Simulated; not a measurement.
# CH2BNaSi: molecular dynamics

Purpose: to follow the molecule's vibrations and see whether its bonds hold. The start is relaxed first. Runs: 150 steps of 1 fs under a Langevin thermostat at 500 K; 150 steps of 0.5 fs under a Langevin thermostat, set from 200 K to 50 K by a schedule. SMILES of the start: B#[Si][CH2][Na].

Program: an electronic-structure code. Level of theory: RKS PBE/def2-SVP. These are calculated values, not measurements.

## 1. The starting structure

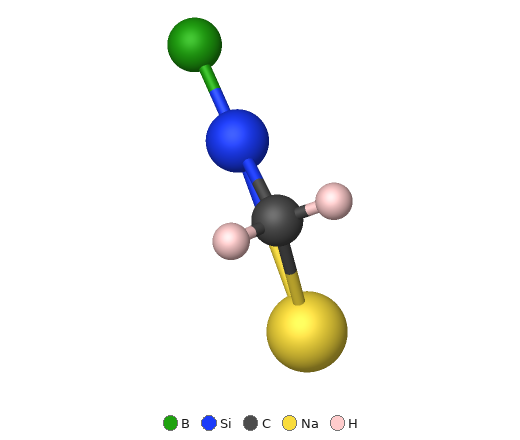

The starting structure, seen from a free direction (boron green, silicon blue, carbon dark grey, sodium yellow, hydrogen pink).

Structure file:

```xyz
6

B    -0.1391   -2.7969    0.9468
Si   -0.1769   -1.1099    0.3100
C     0.2730    0.6174   -0.0558
Na   -1.5221    1.3264   -1.4295
H     1.2186    0.7124   -0.6156
H     0.3466    1.2506    0.8441
```

## 2. Relaxing the start

File input.yaml:

```yaml
crystal:
  periodic: [false, false, false]
  atoms:
    - { symbol: B, position_ang: [-0.13915, -2.79688, 0.94683] }
    - { symbol: Si, position_ang: [-0.17694, -1.10987, 0.30996] }
    - { symbol: C, position_ang: [0.27302, 0.6174, -0.05581] }
    - { symbol: Na, position_ang: [-1.52215, 1.32638, -1.42947] }
    - { symbol: H, position_ang: [1.21864, 0.7124, -0.61564] }
    - { symbol: H, position_ang: [0.34658, 1.25056, 0.84413] }
basis:
  gaussian: { orbitals: def2-SVP }
hamiltonian:
  xc: pbe
relax:
  f_tol: 0.02
  max_steps: 40
output:
  orbitals: {}
```

Launch:

```
$ dft run input.yaml --threads 1 --pin off --max-ram 2048MiB --backend cpu --events-out ev --progress --plain --runs-dir out
```

Output, cut to the lines that bear on the results:

```text
Warning: RAYON_NUM_THREADS=1 ignored (pool sized by the plan → 1); use --threads N
[...]
Functional definition: PBE
[...]
799 factors; their error is unknown
[...]
mean field -14018.24219991 eV, -515.1608989410 hartree, gradient 2.9e-5 eV, S^2 0.000000; 4 other end points of the search recorded, 0 dependent functions left out
[...]
reference -14018.24225172 eV, -515.1609008448 hartree; 19, 19 occupied and 52, 52 virtual orbitals, 799 factors
relax step   1: F+E_penalty+E_count = -14018.24219991 eV  Δ(F+E_penalty+E_count) = +0.000e0 eV  max|allowed force component| = 2.516e0 eV/Å  Δτ_max = 0.0000 Å  (96 SCF iters, accepted)
[...]
relax step   5: F+E_penalty+E_count = -14018.83801909 eV  Δ(F+E_penalty+E_count) = -1.043e-2 eV  max|allowed force component| = 3.008e-1 eV/Å  Δτ_max = 0.0502 Å  (31 SCF iters, accepted)
[...]
relax step   9: F+E_penalty+E_count = -14018.86457546 eV  Δ(F+E_penalty+E_count) = -8.450e-3 eV  max|allowed force component| = 8.954e-2 eV/Å  Δτ_max = 0.0958 Å  (30 SCF iters, accepted)
[...]
relax step  13: F+E_penalty+E_count = -14018.99110393 eV  Δ(F+E_penalty+E_count) = -7.156e-2 eV  max|allowed force component| = 4.798e-1 eV/Å  Δτ_max = 0.1948 Å  (38 SCF iters, accepted)
[...]
relax step  15: F+E_penalty+E_count = -14019.15672172 eV  Δ(F+E_penalty+E_count) = -8.462e-2 eV  max|allowed force component| = 2.676e-1 eV/Å  Δτ_max = 0.1952 Å  (31 SCF iters, accepted)
[...]
relax step  16: F+E_penalty+E_count = -14019.25023550 eV  Δ(F+E_penalty+E_count) = -9.351e-2 eV  max|allowed force component| = 4.456e-1 eV/Å  Δτ_max = 0.1957 Å  (32 SCF iters, accepted)
[...]
799 factors; their error is unknown
[...]
```

## 3. The log goes on: start relaxed

The log, continued, cut to the lines that bear on the results:

```text
mean field -14019.37608403 eV, -515.2025684137 hartree, gradient 1.0e-5 eV, S^2 0.000000; 0 other end points of the search recorded, 0 dependent functions left out
[...]
reference -14019.37612685 eV, -515.2025699874 hartree; 19, 19 occupied and 52, 52 virtual orbitals, 799 factors
relax step  17: F+E_penalty+E_count = -14019.37608403 eV  Δ(F+E_penalty+E_count) = -1.258e-1 eV  max|allowed force component| = 3.987e-1 eV/Å  Δτ_max = 0.1939 Å  (32 SCF iters, accepted)
[...]
relax step  20: F+E_penalty+E_count = -14019.69141641 eV  Δ(F+E_penalty+E_count) = -7.714e-2 eV  max|allowed force component| = 4.254e-1 eV/Å  Δτ_max = 0.1950 Å  (31 SCF iters, accepted)
[...]
relax step  23: F+E_penalty+E_count = -14019.76439345 eV  Δ(F+E_penalty+E_count) = -2.598e-3 eV  max|allowed force component| = 9.503e-2 eV/Å  Δτ_max = 0.0563 Å  (32 SCF iters, accepted)
[...]
799 factors; their error is unknown
[...]
mean field -14019.76997961 eV, -515.2170438091 hartree, gradient 1.3e-5 eV, S^2 0.000000; 2 other end points of the search recorded, 0 dependent functions left out
[...]
reference -14019.77001958 eV, -515.2170452782 hartree; 19, 19 occupied and 52, 52 virtual orbitals, 799 factors
Total energy: -14019.77001958 eV, -515.2170452782 hartree
Atom 0 at    -0.411289    -1.987202    -0.168212 Å, force    -0.001137     0.006799     0.005235 eV/Å
Atom 1 at    -0.790323    -0.230558     0.556408 Å, force     0.010003     0.002964    -0.006111 eV/Å
Atom 2 at     0.590929     0.886917     0.614341 Å, force    -0.017153    -0.009635    -0.004711 eV/Å
Atom 3 at    -1.485421    -1.214359    -2.311626 Å, force    -0.000409     0.000844    -0.000808 eV/Å
Atom 4 at     0.600577     1.861934     0.094656 Å, force    -0.005168     0.001534    -0.002072 eV/Å
Atom 5 at     1.495526     0.683258     1.214434 Å, force     0.013864    -0.002507     0.008468 eV/Å
Dipole moment:    -0.425255     0.176395    -1.099866 e Å
```

It took 1.9 min on 1 thread of an x86-64 CPU, shared host; peak memory 0.18 GiB.

The steps of the relaxation:

```csv
step,energy from step 1 (eV),largest force component (eV/Å)
1,0.0000,2.5161
2,-0.3986,1.5697
3,-0.5497,0.6422
4,-0.5854,0.4258
5,-0.5958,0.3008
6,-0.6092,0.1388
7,-0.6139,0.1937
8x,-0.6116,0.5325
9,-0.6224,0.0895
10,-0.6330,0.1157
11,-0.6487,0.2990
12,-0.6773,0.5554
13,-0.7489,0.4798
14,-0.8299,0.3778
15,-0.9145,0.2676
16,-1.0080,0.4456
17,-1.1339,0.3987
18,-1.2561,0.6335
19,-1.3721,0.6357
20,-1.4492,0.4254
21,-1.4812,0.9147
22,-1.5196,0.1539
23,-1.5222,0.0950
24,-1.5240,0.0496
25,-1.5259,0.1007
26,-1.5272,0.0410
27,-1.5275,0.0307
28,-1.5276,0.0271
29,-1.5278,0.0172
```

Step 1 is the start. 1 step was tried and not accepted (marked x).

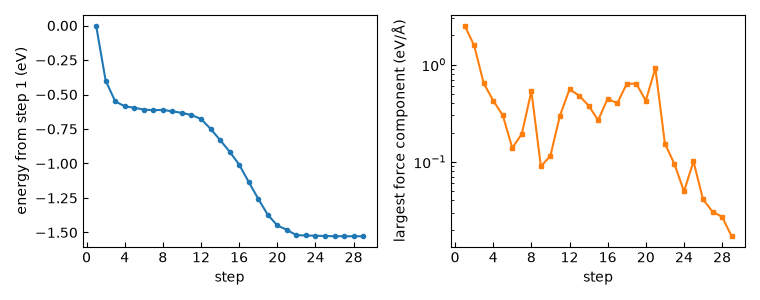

How energy and force went from step to step.

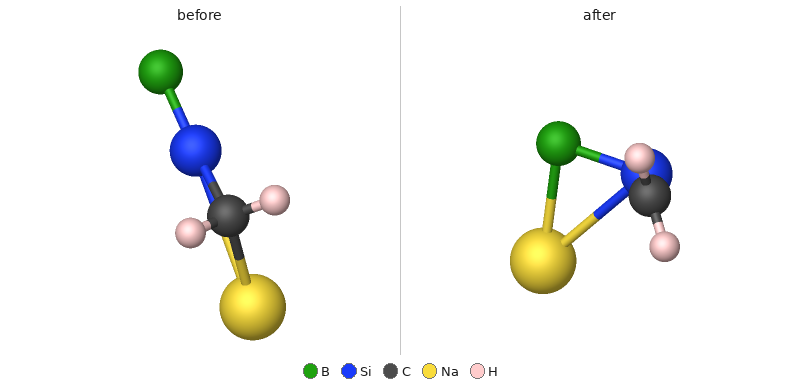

Before and after, at one scale.

After: Bond lengths: B1–Si2 1.938 Å, Si2–C3 1.778 Å, B1–Na4 2.519 Å, Si2–Na4 3.111 Å, C3–H5 1.105 Å, C3–H6 1.104 Å. Angles: B1–Si2–C3 115.5°, B1–Si2–Na4 54.0°, C3–Si2–Na4 113.7°, Si2–B1–Na4 87.5°, Si2–C3–H5 123.1°, Si2–C3–H6 122.6°, H5–C3–H6 114.3°, B1–Na4–Si2 38.5°.

Pairs that crossed the distance rule for bonds on the way: came closer B1–Na4; moved apart C3–Na4.

## 4. Run 1

150 steps of 1 fs under a Langevin thermostat at 500 K, from the relaxed start.

File input.yaml:

```yaml
crystal:
  periodic: [false, false, false]
  atoms:
    - { symbol: B, position_ang: [-0.411289, -1.987202, -0.168212] }
    - { symbol: Si, position_ang: [-0.790323, -0.230558, 0.556408] }
    - { symbol: C, position_ang: [0.590929, 0.886917, 0.614341] }
    - { symbol: Na, position_ang: [-1.485421, -1.214359, -2.311626] }
    - { symbol: H, position_ang: [0.600577, 1.861934, 0.094656] }
    - { symbol: H, position_ang: [1.495526, 0.683258, 1.214434] }
basis:
  gaussian: { orbitals: def2-SVP }
hamiltonian:
  xc: pbe
md:
  timestep: 1.0
  n_steps: 150
  ensemble: nvt_langevin
  temperature: 500.0
  initial_velocities: maxwell_boltzmann
  seed: 304086
  friction: 0.01
```

Launch:

```
$ dft run input.yaml --threads 1 --pin off --max-ram 2048MiB --backend cpu --events-out ev --progress --plain --runs-dir out
```

Output, cut to the lines that bear on the results:

```text
Warning: RAYON_NUM_THREADS=1 ignored (pool sized by the plan → 1); use --threads N
[...]
[... 1 set-up line as earlier in the session ...]
[...]
799 factors; their error is unknown
[...]
mean field -14019.76997772 eV, -515.2170437397 hartree, gradient 1.1e-5 eV, S^2 0.000000; 1 other end points of the search recorded, 0 dependent functions left out
[...]
reference -14019.77001774 eV, -515.2170452104 hartree; 19, 19 occupied and 52, 52 virtual orbitals, 799 factors
md step     0: t =     0.00 fs  T =   416.7 K  F+E_penalty+E_count = -14019.76997772 eV  E_kin = 0.323150 eV  (63 SCF iters)
[...]
md step    18: t =    18.00 fs  T =   200.2 K  F+E_penalty+E_count = -14019.45523161 eV  E_kin = 0.155293 eV  (33 SCF iters)
[...]
md step    36: t =    36.00 fs  T =   370.7 K  F+E_penalty+E_count = -14019.55828927 eV  E_kin = 0.287483 eV  (34 SCF iters)
[...]
md step    54: t =    54.00 fs  T =   394.1 K  F+E_penalty+E_count = -14019.55465801 eV  E_kin = 0.305662 eV  (33 SCF iters)
[...]
md step    72: t =    72.00 fs  T =   368.5 K  F+E_penalty+E_count = -14019.48430687 eV  E_kin = 0.285768 eV  (34 SCF iters)
md step    73: t =    73.00 fs  T =   395.6 K  F+E_penalty+E_count = -14019.47724670 eV  E_kin = 0.306796 eV  (33 SCF iters)
md step    74: t =    74.00 fs  T =   429.7 K  F+E_penalty+E_count = -14019.46928328 eV  E_kin = 0.333230 eV  (33 SCF iters)
```

## 5. The output, continued: dynamics from the start

The log, continued, cut to the lines that bear on the results:

```text
md step    75: t =    75.00 fs  T =   410.8 K  F+E_penalty+E_count = -14019.47904918 eV  E_kin = 0.318638 eV  (33 SCF iters)
[...]
md step    94: t =    94.00 fs  T =   265.9 K  F+E_penalty+E_count = -14019.30550233 eV  E_kin = 0.206222 eV  (33 SCF iters)
[...]
md step   113: t =   113.00 fs  T =   568.1 K  F+E_penalty+E_count = -14019.49024519 eV  E_kin = 0.440572 eV  (33 SCF iters)
[...]
md step   132: t =   132.00 fs  T =   563.7 K  F+E_penalty+E_count = -14019.51313991 eV  E_kin = 0.437192 eV  (32 SCF iters)
[...]
md step   149: t =   149.00 fs  T =   501.7 K  F+E_penalty+E_count = -14019.55556837 eV  E_kin = 0.389113 eV  (31 SCF iters)
[...]
md step   150: t =   150.00 fs  T =   443.7 K  F+E_penalty+E_count = -14019.49956890 eV  E_kin = 0.344114 eV  (50 SCF iters)
Total energy: -14019.49960879 eV, -515.2071078649 hartree
Atom 0 at    -0.288902    -2.036081    -0.337620 Å, force     0.517435    -0.528839     0.220459 eV/Å
Atom 1 at    -0.331004    -0.233147     0.274569 Å, force     0.528716     0.763319     0.628163 eV/Å
Atom 2 at     0.863655     1.102830     0.305833 Å, force    -0.954421     1.131433    -0.531237 eV/Å
Atom 3 at    -1.742546    -1.371808    -2.020023 Å, force    -0.598990     0.071615    -0.696750 eV/Å
Atom 4 at     0.408692     2.142135    -0.010224 Å, force     1.126435    -1.559696     0.462413 eV/Å
Atom 5 at     1.947229     1.053588     0.591221 Å, force    -0.619174     0.122167    -0.083049 eV/Å
Dipole moment:    -0.640025     0.174527    -0.845290 e Å
```

Wall time 6.5 min (1 thread of an x86-64 CPU, shared host); peak memory 0.24 GiB.

## 6. The trajectory

One step in 6; energies are changes from step 0:

```csv
time (fs),T (K),potential energy change (meV/atom)
0.0,417,0.0
6.0,412,15.0
12.0,382,34.5
18.0,200,52.5
24.0,406,37.6
30.0,329,44.5
36.0,371,35.3
42.0,331,41.0
48.0,472,22.5
54.0,394,35.9
60.0,396,46.6
66.0,379,50.8
72.0,368,47.6
78.0,567,34.5
84.0,366,46.0
90.0,391,53.9
96.0,277,81.1
102.0,419,60.4
108.0,235,77.6
114.0,465,50.6
120.0,396,62.8
126.0,650,33.9
132.0,564,42.8
138.0,571,25.6
144.0,391,39.5
150.0,444,45.1
```

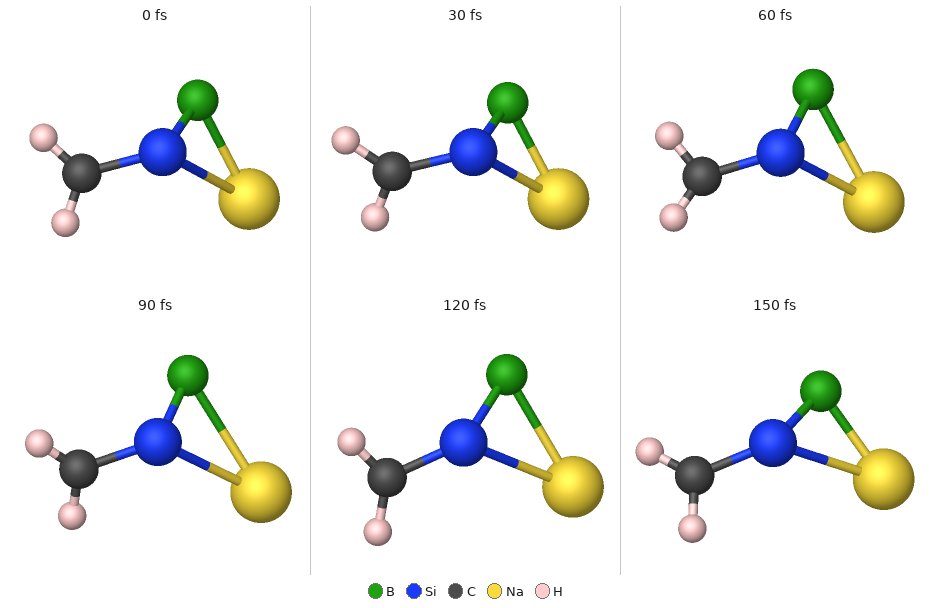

Six frames of the run, seen from a chosen angle. Sticks join atoms within a bonding distance in each frame.

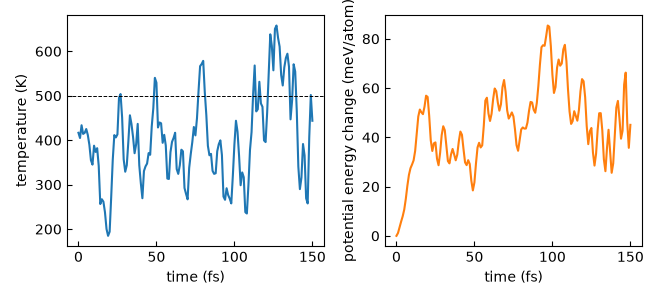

Time series of the run, each on its own scale. The dashed line is the set temperature.

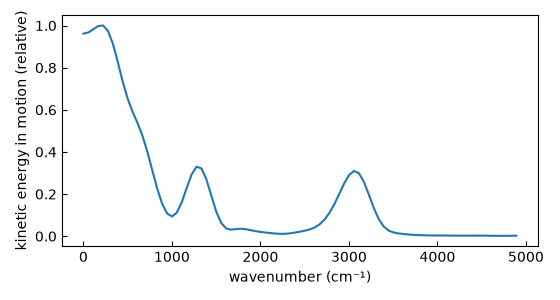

Power spectrum of the mass-weighted velocities; a run of 150 fs resolves no finer than about 440 cm⁻¹.

Maxima of the velocity power spectrum (cm⁻¹, relative height; resolution about 440 cm⁻¹): 220 (100), 1280 (33), 3060 (31).

(Continued in part 2 of 2.)
